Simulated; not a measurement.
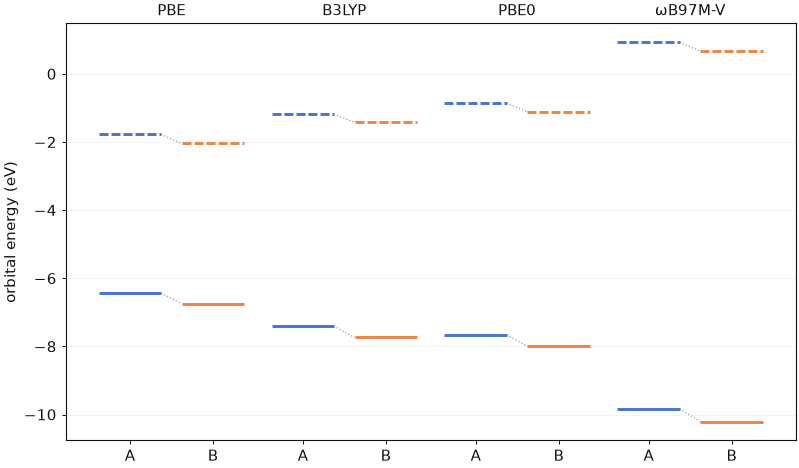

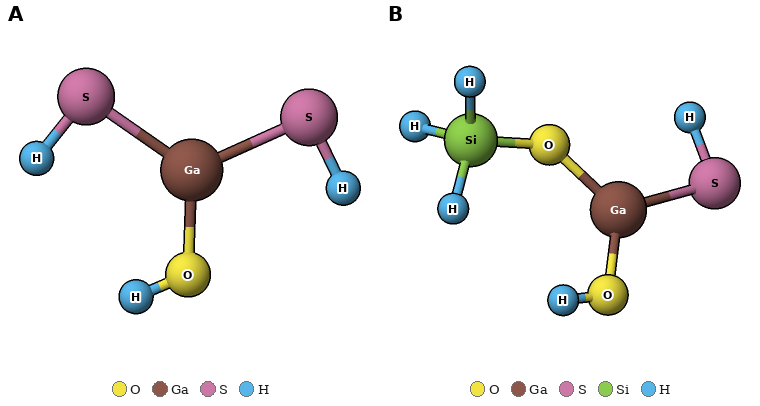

One change: A, GaH₃S₂O (SMILES [OH][Ga]([SH])[SH]), becomes B, GaSiH₅SO₂ (SMILES [OH][Ga]([SH])[O][SiH3]). SH on Ga is replaced by SiH₃O (bound through O). HOMO (solid) and LUMO (dashed) computed in def2-TZVPP at PBE0-D4/def2-TZVP geometries, both minima by their frequencies, gas phase. Empty levels above zero depend strongly on the basis.

What does the change do to HOMO and LUMO?

PBE: the HOMO falls by 0.31 eV, the LUMO falls by 0.26 eV, and the separation goes from 4.66 to 4.71 eV. B3LYP: the HOMO falls by 0.34 eV, the LUMO falls by 0.24 eV, and the separation goes from 6.21 to 6.32 eV. PBE0: the HOMO falls by 0.33 eV, the LUMO falls by 0.25 eV, and the separation goes from 6.80 to 6.89 eV. ωB97M-V: the HOMO falls by 0.37 eV, the LUMO falls by 0.25 eV, and the separation goes from 10.76 to 10.88 eV.

Do the functionals agree on the effect?

They agree on the direction for both levels; the HOMO shift lies between −0.37 and −0.31 eV and the LUMO shift between −0.26 and −0.24 eV, while the separations themselves differ by up to 6.2 eV between functionals.

Known limits of this run: one conformer of each flexible molecule.
